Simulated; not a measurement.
# H₄OSi···H···HSe: what the fields show

```xyz
9

Si   -0.5858   -0.4970    0.3407
H     0.5595   -1.4660   -0.4902
H    -1.5390   -1.5526   -0.0920
H    -0.1122   -0.7696    1.7113
O    -1.4705    0.8056   -0.0851
H     1.0688   -0.7037   -0.3603
Se    1.6476    1.0584    0.1569
H    -1.0087    1.6402    0.0537
H     1.4404    1.4850   -1.2352
```

A transition-state structure; geometry: PBE0-D4/def2-TZVP.

These are results of an electronic-structure code, RKS PBE0-D4/def2-TZVPP, not measurements.

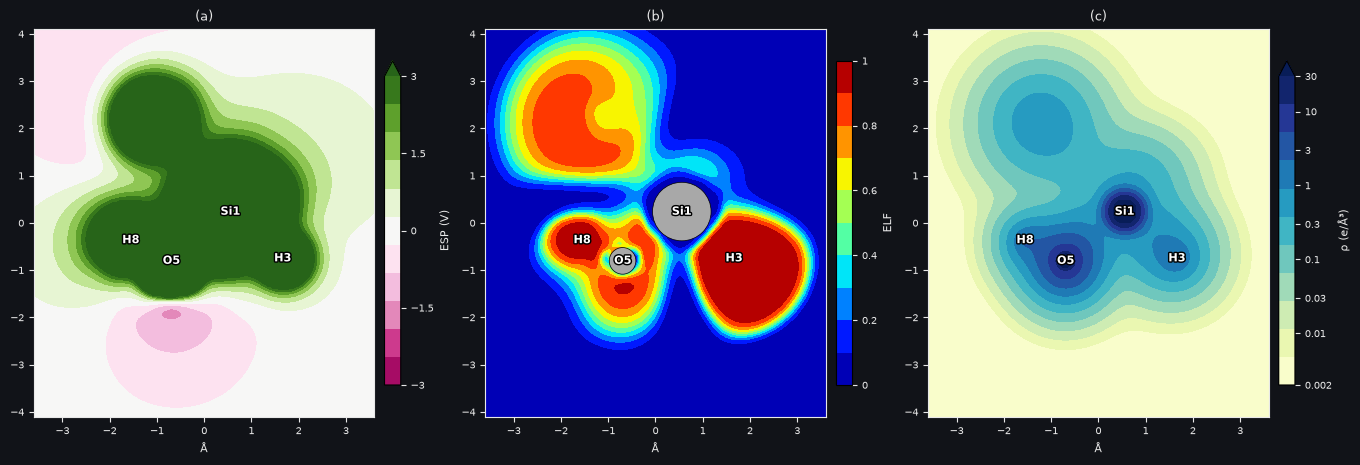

Figure 1. (a) molecular electrostatic potential; (b) ELF; (c) electron density on the plane of atoms Si1, O5 and H8. Grey discs cover the atomic cores in the ELF map.

**What do the fields say about this system?**

- The section cuts through Si, H and O sites.
- Si–O (1.63 Å): ρ at the midpoint is about 1.2 e/Å³; the ELF peaks at about 0.85 between the atoms, as expected for a polar covalent bond.
- O–H (0.96 Å): ρ is about 3.8 e/Å³ halfway; the ELF climbs to about 1 towards the hydrogen, as it does in any bond to H; an ordinary covalent bond to hydrogen.
- Si–H (1.49 Å): ρ is about 0.84 e/Å³ halfway; the ELF climbs to about 1 towards the hydrogen.
- The ELF also peaks beside O5 and Se7, away from the bonds: lone-pair regions.
- Outside the dense part of the complex the potential is most negative (−1.5 V) near O5.

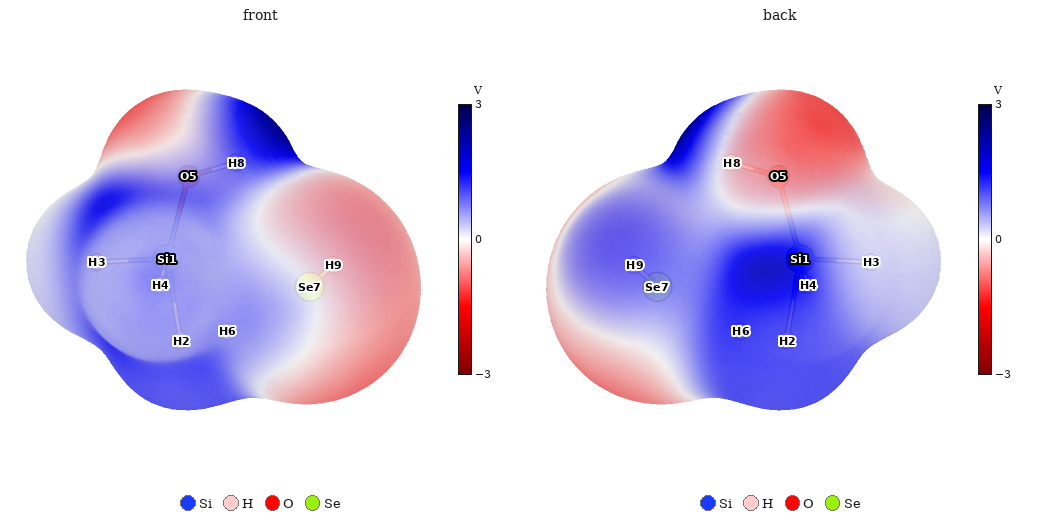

Figure 2. The molecular electrostatic potential painted on the density surface at 0.002 e/bohr³, seen from the front and from behind; the colour scale runs from red (negative) to blue (positive).

**Describe the electrostatic potential map.**

The most negative region (about −1.1 V, or −25 kcal/mol for a unit charge) lies over O5, the most positive (about +2.3 V, or +53 kcal/mol for a unit charge) over H8. O5 is a likely acceptor of a hydrogen bond.

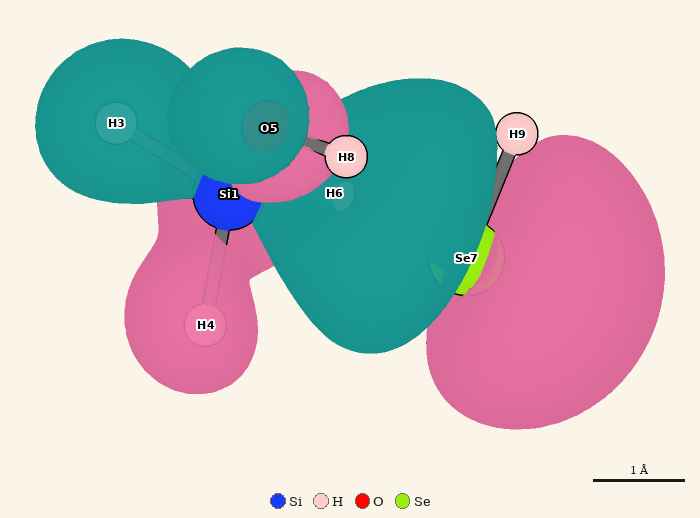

Figure 3. The HOMO−1 at ±0.06 Å⁻³ᐟ² (teal and pink are the two phases), seen from one side.

**What is the character of this orbital?**

It lies mainly on Se7 (about 60 %), Si1 (about 10 %), O5 (about 5 %) and H2 (about 5 %). Its energy is −7.15 eV.

Cost: a run of the PBE0-D4/def2-TZVPP calculation behind this (9 atoms in its input) took 2.2 s (wall time) on 4 threads of Arm Neoverse V1. Command: `dft run in.yaml --threads 4 --pin off --events-out ev --progress --plain --max-ram 9574MiB`. The host was shared with other jobs. The program was a development build.
